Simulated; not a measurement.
# Random alloy of the monoclinic HfO2-TiO2 line, x = 0.0625 (96 atoms): geometry optimisation

Wanted: the relaxed structure of random alloy of the monoclinic HfO2-TiO2 line, x = 0.0625 (96 atoms) and its electronic structure.

Calculated with an electronic-structure code; Kohn-Sham DFT, PBE, PAW (set soft_2), plane waves.

## (1) Starting point

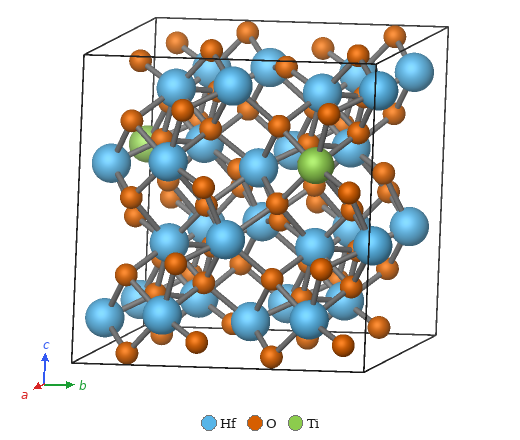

The cell as given, slightly off an axis (hafnium blue, oxygen orange, titanium green).

The cell holds 96 atoms: 30 Hf, 64 O and 2 Ti. Cell: a = 10.248 Å, b = 10.347 Å, c = 10.606 Å, α = 90.0°, β = 99.6°, γ = 90.0°. It derives from HfO2 (monoclinic HfO2-TiO2) and TiO2, repeated 2×2×2. Monoclinic HfO2-TiO2: 96 atoms, 2 of 32 Hf sites given to Ti at random, cell and internal coordinates interpolated linearly between the end members (Vegard's rule); not relaxed, displaced by a Gaussian of 0.02 Å. Lattice constants are starting values near those of PBE.

Before any run, some limits are plain. The host structure and its lattice constant were typed by rule, without a check against the phase diagram. Spin–orbit coupling is left out, which matters for the levels of the heavy elements.

## (2) Single point at the start

The forces at the start show how far the geometry lies from a minimum of this functional.

Input file input.yaml:

```yaml
crystal:
  lattice:
    - [10.24762, 0.0, 0.0]
    - [0.0, 10.3473, 0.0]
    - [-1.76883, 0.0, 10.45795]
  atoms:
    - { symbol: Hf, position: [0.14075, 0.01867, 0.10299] }
    - { symbol: Hf, position: [0.3594, 0.27152, 0.1416] }
    - { symbol: Hf, position: [0.36576, 0.47868, 0.39661] }
    - { symbol: Hf, position: [0.13658, 0.23298, 0.35006] }
    - { symbol: O, position: [0.03675, 0.16526, 0.17567] }
    - { symbol: O, position: [0.46056, 0.41567, 0.07482] }
    - { symbol: O, position: [0.46272, 0.33513, 0.3244] }
    - { symbol: O, position: [0.0394, 0.08574, 0.42446] }
    - { symbol: O, position: [0.22622, 0.37768, 0.23976] }
    - { symbol: O, position: [0.27385, 0.12848, 0.01101] }
    - { symbol: O, position: [0.27392, 0.12023, 0.25869] }
    - { symbol: O, position: [0.22285, 0.3697, 0.48998] }
    - { symbol: Ti, position: [0.13612, 0.0203, 0.60717] }
    - { symbol: Hf, position: [0.36341, 0.26948, 0.6443] }
    - { symbol: Hf, position: [0.36081, 0.48342, 0.8961] }
    - { symbol: Hf, position: [0.1372, 0.23052, 0.85802] }
    - { symbol: O, position: [0.03733, 0.16719, 0.67407] }
    - { symbol: O, position: [0.4622, 0.41379, 0.57583] }
    - { symbol: O, position: [0.46287, 0.33513, 0.8281] }
    - { symbol: O, position: [0.03911, 0.08455, 0.92519] }
    - { symbol: O, position: [0.2232, 0.38142, 0.74098] }
    - { symbol: O, position: [0.27489, 0.12994, 0.50986] }
    - { symbol: O, position: [0.27843, 0.12394, 0.76418] }
    - { symbol: O, position: [0.22161, 0.36821, 0.98904] }
    - { symbol: Hf, position: [0.13817, 0.52154, 0.1046] }
    - { symbol: Hf, position: [0.35858, 0.76926, 0.14758] }
    - { symbol: Hf, position: [0.36263, 0.98162, 0.39557] }
    - { symbol: Hf, position: [0.13749, 0.73051, 0.35478] }
    - { symbol: O, position: [0.03717, 0.66623, 0.17222] }
    - { symbol: O, position: [0.46411, 0.91624, 0.07866] }
    - { symbol: O, position: [0.46522, 0.83436, 0.32578] }
    - { symbol: O, position: [0.03578, 0.58482, 0.42365] }
    - { symbol: O, position: [0.22362, 0.87908, 0.23881] }
    - { symbol: O, position: [0.27727, 0.62814, 0.01234] }
    - { symbol: O, position: [0.27593, 0.62215, 0.25791] }
    - { symbol: O, position: [0.22452, 0.87243, 0.48818] }
    - { symbol: Hf, position: [0.13678, 0.51991, 0.60137] }
    - { symbol: Hf, position: [0.36258, 0.77149, 0.64436] }
    - { symbol: Hf, position: [0.36292, 0.97761, 0.89593] }
    - { symbol: Hf, position: [0.13473, 0.73232, 0.85478] }
    - { symbol: O, position: [0.03737, 0.6645, 0.67594] }
    - { symbol: O, position: [0.46725, 0.91241, 0.57886] }
    - { symbol: O, position: [0.46578, 0.83465, 0.82421] }
    - { symbol: O, position: [0.03849, 0.58365, 0.92235] }
    - { symbol: O, position: [0.22236, 0.88006, 0.74152] }
    - { symbol: O, position: [0.27391, 0.63001, 0.50781] }
    - { symbol: O, position: [0.277, 0.62109, 0.75964] }
    - { symbol: O, position: [0.22455, 0.87268, 0.99144] }
    - { symbol: Hf, position: [0.63881, 0.02012, 0.10415] }
    - { symbol: Hf, position: [0.86368, 0.2703, 0.14731] }
    - { symbol: Hf, position: [0.86199, 0.47544, 0.39799] }
    - { symbol: Hf, position: [0.64199, 0.231, 0.35381] }
    - { symbol: O, position: [0.53674, 0.16577, 0.17353] }
    - { symbol: O, position: [0.96048, 0.415, 0.07459] }
    - { symbol: O, position: [0.96365, 0.33343, 0.32745] }
    - { symbol: O, position: [0.53673, 0.08591, 0.42391] }
    - { symbol: O, position: [0.72856, 0.37533, 0.23876] }
    - { symbol: O, position: [0.77718, 0.13389, 0.00952] }
    - { symbol: O, position: [0.77602, 0.12056, 0.26255] }
    - { symbol: O, position: [0.72383, 0.37231, 0.48939] }
    - { symbol: Hf, position: [0.63543, 0.02046, 0.60496] }
    - { symbol: Hf, position: [0.86457, 0.26964, 0.64482] }
    - { symbol: Hf, position: [0.86344, 0.48062, 0.89654] }
    - { symbol: Hf, position: [0.63773, 0.23239, 0.85471] }
    - { symbol: O, position: [0.54093, 0.16815, 0.67476] }
    - { symbol: O, position: [0.95996, 0.41716, 0.5773] }
    - { symbol: O, position: [0.96445, 0.33602, 0.82573] }
    - { symbol: O, position: [0.53925, 0.08291, 0.92724] }
    - { symbol: O, position: [0.72136, 0.3756, 0.73684] }
    - { symbol: O, position: [0.77441, 0.12684, 0.51374] }
    - { symbol: O, position: [0.77523, 0.1184, 0.76213] }
    - { symbol: O, position: [0.72364, 0.36861, 0.99167] }
    - { symbol: Hf, position: [0.63943, 0.51901, 0.10669] }
    - { symbol: Hf, position: [0.86267, 0.77298, 0.14696] }
    - { symbol: Hf, position: [0.86489, 0.98036, 0.39367] }
    - { symbol: Hf, position: [0.64246, 0.7291, 0.35362] }
    - { symbol: O, position: [0.53571, 0.66561, 0.17396] }
    - { symbol: O, position: [0.96399, 0.91728, 0.07993] }
    [... 12 atom lines left out ...]
    - { symbol: O, position: [0.96488, 0.83698, 0.82795] }
    - { symbol: O, position: [0.53844, 0.5823, 0.92184] }
    - { symbol: O, position: [0.7216, 0.88138, 0.73951] }
    - { symbol: O, position: [0.77809, 0.62749, 0.50916] }
    - { symbol: O, position: [0.77571, 0.62278, 0.76012] }
    - { symbol: O, position: [0.72497, 0.87103, 0.99034] }
kpoints:
  mp_grid: { grid: [2, 2, 2] }
hamiltonian:
  xc: pbe
scf:
  occupations: { method: fermi_dirac, width: 0.025 }
output:
  forces: true
```

Started as:

```
dft run input.yaml --threads 5 --pin off --max-ram 76800MiB --backend cuda --events-out ev --progress --plain --runs-dir out
```

Numbers of over 12 decimals in the logs are rounded to 6 here.

What it wrote:

```text
Engine: dft, x86_64-unknown-linux-gnu
Pseudopotentials: kind: paw
Pseudopotential: Hf, paw, valence charge 26, recommended cutoff 420 eV (normal), Hf.paw
Pseudopotential: O, paw, valence charge 6, recommended cutoff 420 eV (normal), O.paw
Pseudopotential: Ti, paw, valence charge 12, recommended cutoff 420 eV (normal), Ti.paw
[... 5 lines on functional and potentials left out ...]
concurrent solve slots: 4 of 5 are kept, ahead of what memory takes: no pass of the eigensolver takes more rounds on 4
GPU FFT provider: cuFFT
GPU libraries: cuBLAS 13.8.2, cuFFT 12.4.0, cuSOLVER 12.3.4
Crystal: 96 atoms, lattice volume = 1108.911 Å³
Basis set: ecut = 420 eV, 21705 PW (Γ), exchange–correlation on 144×144×144 points (8 copies of the dense FFT grid, shifted against one another)
Bands: 690, of which v1, the nominal top of the filled ones, is band 594 counted from 1 (593 counted from 0)
Symmetry: 1 space group operations
Space group: P1 (ITA 1), of the structure as read, at distance tolerance 1.0e-4 Å
k-points: 8
[... 7 lines on functional and potentials left out ...]
Initial density: superposition of atomic densities (neutral atoms: chi_scale 0, normalization atom), corrected by the library's trained network
Initial wavefunctions: pseudopotential atomic-orbital guess
GPU buffer pool allocated for 373248 grid points (all kernels)
GPU transforms: local potential and band sums: pruned to the plane-wave sphere, on 72×72×72
Functional: x = pbe(κ = 0.804, μ = 0.219515), c = pbe(β = 0.066725)
SCF iter   1: F=—  HF=-513124.984440 eV  |F-HF|=—  |Δ(HF+E_count)|=         —  Δρ=5.08e-3  dr2=5.91e-1  ethr=1.77e-3  ⟨swp⟩=4.9  Hψ=16474  notcnv=0  defer=630
preconditioner: auto → Resta (q_TF=auto, 2.760 Å⁻¹)  ε∞=5.6  [insulator: Δε(μ)=2.596 eV  Ē_g=17.366 eV  σ=0.025 eV  W_gap=1.00  n_scr=410 (ndim 8)  ℏωp=37.4 eV  f_vac=0.076  D(μ)=0.00/eV (n_scr^D=0)  ε∞_Penn≈5.6]
SCF iter   2: F=—  HF=-513124.904273 eV  |F-HF|=—  |Δ(HF+E_count)|=   8.02e-2  Δρ=2.84e-3  dr2=9.04e-2  ethr=4.97e-5  ⟨swp⟩=3.0  Hψ=10960  notcnv=0  defer=720
SCF iter   3: F=—  HF=-513124.902544 eV  |F-HF|=—  |Δ(HF+E_count)|=   1.73e-3  Δρ=1.66e-3  dr2=3.96e-2  ethr=7.61e-6  ⟨swp⟩=2.1  Hψ=9361  notcnv=0  defer=704
automatic band count: iteration 3 solves 688 bands in place of 690: the levels show a gap, and the empty bands left out lie too high to hold charge; the band table lists the bands solved (type scf.n_extra_bands for more)
SCF iter   4: F=—  HF=-513124.903865 eV  |F-HF|=—  |Δ(HF+E_count)|=   1.32e-3  Δρ=6.65e-4  dr2=6.67e-3  ethr=3.33e-6  ⟨swp⟩=2.0  Hψ=9344  notcnv=0  defer=704
SCF iter   5: F=—  HF=-513124.908487 eV  |F-HF|=—  |Δ(HF+E_count)|=   4.62e-3  Δρ=2.32e-4  dr2=5.91e-4  ethr=5.61e-7  ⟨swp⟩=2.0  Hψ=9360  notcnv=0  defer=704
SCF iter   6: F=—  HF=-513124.891043 eV  |F-HF|=—  |Δ(HF+E_count)|=   1.74e-2  Δρ=1.27e-4  dr2=1.57e-4  ethr=4.98e-8  ⟨swp⟩=2.0  Hψ=9295  notcnv=0  defer=704
SCF iter   7: F=—  HF=-513124.900346 eV  |F-HF|=—  |Δ(HF+E_count)|=   9.30e-3  Δρ=4.43e-5  dr2=2.13e-5  ethr=1.32e-8  ⟨swp⟩=2.0  Hψ=9292  notcnv=0  defer=704
SCF iter   8: F=—  HF=-513124.899826 eV  |F-HF|=—  |Δ(HF+E_count)|=   5.20e-4  Δρ=2.26e-5  dr2=6.10e-6  ethr=1.79e-9  ⟨swp⟩=2.0  Hψ=9312  notcnv=0  defer=704
SCF iter   9: F=—  HF=-513124.899829 eV  |F-HF|=—  |Δ(HF+E_count)|=   2.53e-6  Δρ=1.32e-5  dr2=2.23e-6  ethr=5.13e-10  ⟨swp⟩=2.0  Hψ=9434  notcnv=0  defer=704
SCF iter  10: F=—  HF=-513124.899829 eV  |F-HF|=—  |Δ(HF+E_count)|=   2.48e-7  Δρ=4.68e-6  dr2=2.65e-7  ethr=1.88e-10  ⟨swp⟩=2.0  Hψ=9312  notcnv=0  defer=704
SCF iter  11: F=-513124.899829 eV  HF=-513124.899829 eV  |F-HF|=1.08e-8  |Δ(HF+E_count)|=   1.13e-7  Δρ=1.96e-6  dr2=5.17e-8  ethr=8.42e-12  ⟨swp⟩=3.6  Hψ=15289  notcnv=0
SCF 1 converged in 11 iterations: F = -513124.899829 eV  dr2 = 5.17e-8
  greatest PAW one-centre occupation: 0.999 electrons in one spin orbital (limit 2), on the Ti atom at site 12 (counted from 0), in its partial waves of l = 0
SCF converged after 11 iterations
Free energy (F): -513124.899829 eV
Harris-Foulkes:  -513124.899829 eV  (|F-HF|=1.08e-8)
Internal energy: -513124.899829 eV  (E = F + TS)
E sigma→0 (E₀):  -513124.899829 eV
Fermi energy:    14.772928 eV
--- Per-component energies (eV) ---
  E_band       = -548.286128
  E_kinetic    = 24418.615041
  E_local      = -191262.114488  (includes V_loc(G=0)·N_el)
  E_nonlocal   = -34205.539278
  E_hartree    = 87328.907682
  E_xc         = -13929.445762
  E_vxc        = -14271.728104  (∫ρ·V_xc dr)
  E_paw        = -220032.019322  (= ΣΔE_a)
  E_vpaw       = 40114.531827  (= ΣTr[D̂ρ^β])
  E_aug_tail   = 0.158968  (compensation charges beyond the density's cutoff)
  E_ewald      = -165443.462670
  E_smearing   = -0.000000  (= −TS)
  E_closure    = 0.000000  (closes the sum)
  Σ components = -513124.899829   (vs F -513124.899829, Δ=0.00e0)
--- Forces (eV/Å), atoms counted from 1 ---
  atom   1  Hf    -0.18451840     0.47780024     0.62633990
  atom   2  Hf     0.46629463    -0.45457651     0.69188652
  atom   3  Hf    -0.91616906    -0.06849726    -0.48674178
  atom   4  Hf     0.78897360    -0.67009427     0.93871093
  atom   5  O     -0.35952417    -0.03592887    -0.53098930
  atom   6  O      0.70825363     0.39202482     0.33107706
  atom   7  O      0.75500892    -0.35722514     0.15692975
  atom   8  O     -0.50195527    -0.85269539     0.83847658
  atom   9  O     -0.47000321     0.38770622    -0.31802778
  atom  10  O      0.53814449    -0.08066625    -0.04607314
  atom  11  O      0.37260931     0.01921616     0.14532807
  atom  12  O      0.01158801     0.39245524    -0.09692508
  atom  13  Ti    -0.42474606     0.97390844    -0.49000315
  atom  14  Hf    -0.90189607    -0.26148883     0.70845043
[...]
atom  95  O      0.42295193     0.47986584    -0.26123385
  atom  96  O      0.00630432     0.10317623    -0.11099328
  max |Σ_I F_I| component: 3.33e-5 eV/Å
```

Run time: 6.1 s. Hardware: 1 × NVIDIA H100 80GB HBM3 with 5 threads of AMD EPYC 7R13 (Zen 3), shared host; peak memory 1.4 GiB; 11 s of CPU time.

That memory is the host's.

The program notes that it cut back its plan to fit the GPU's memory.

Read from the output:

| Quantity | Value |
| --- | --- |
| free energy | -513124.8998 eV |
| free energy per atom | -5345.0510 eV/atom |
| SCF cycles | 11 |
| r.m.s. force component | 0.4943 eV/Å |
| longest force | 2.16 eV/Å |
| Fermi energy | 14.77 eV |

The r.m.s. force component of 0.49 eV/Å sets the starting point.

Neighbours are counted within 2.82 Å (O-Hf), 2.68 Å (O-Ti).

Length of the force by element and coordination:

```
element  coordination  atoms  mean length of the force (eV/Å)  spread  least  most
     Hf           all     30                            0.879   0.328  0.180  1.65
      O           all     64                            0.705   0.404  0.117  2.16
      O             3     32                            0.785   0.463  0.206  2.16
      O             4     32                            0.624   0.314  0.117  1.46
     Ti           all      2                            0.885   0.285  0.600  1.17
```

(Part 1 of 4 ends here.)

[Logs are printed without paths, hosts, clocks, repeated set-up lines and the standing remarks that a program may print on its own settings, such as how far it seeks lower states.]

[Hosts, paths, dates, database ids (printed as entryN), source tags and the programs' standing remarks are cut or masked in the printed files.]
